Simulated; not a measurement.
# Layer-resolved density of states of Na/Cu(111)

The density of states of Na/Cu(111), projected onto the atoms of each layer (RPBE, 7 × 7 k-points in the plane). Symbols along the top name the layers, the dashed line is the Fermi level. The brightest or darkest 1 % of values share one colour.

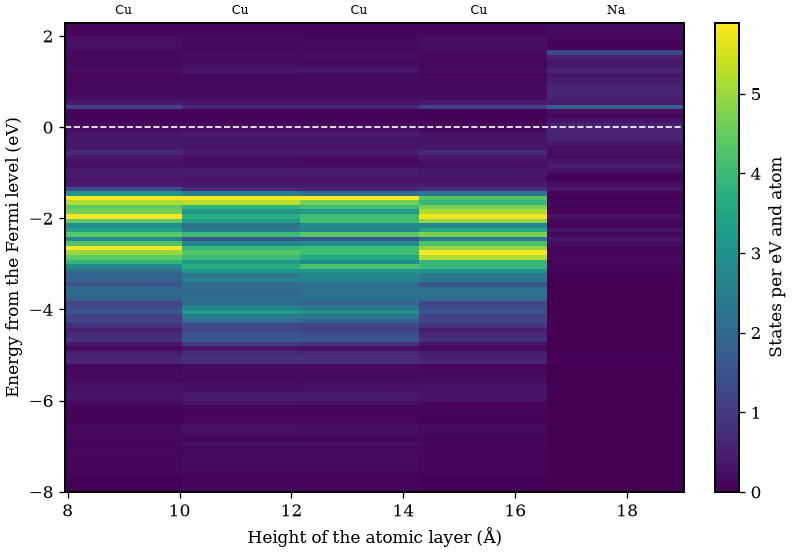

Within 1 eV of the Fermi level the Na layer at 17.8 Å (one atom a cell, where full layers have four) has the most states, 0.48 per eV and atom, and the Cu layers at 11.1 and 13.2 Å the fewest, 0.25. There is one Na atom to 22.6 Å² of surface. Na sits on the upper face alone, in fcc hollows; whether it would rather sit elsewhere isn't told here. The lower face is bare. Only some of the empty bands were computed, so the map stops below the last of them and may lack states near its top.

Cost of the run (relaxation of atoms and DOS, RPBE, NaCu16, 17 atoms, k-mesh 7×7×1, cutoff 420 eV): 2.8 min of wall time on 4 threads of Arm Neoverse V2, shared host.
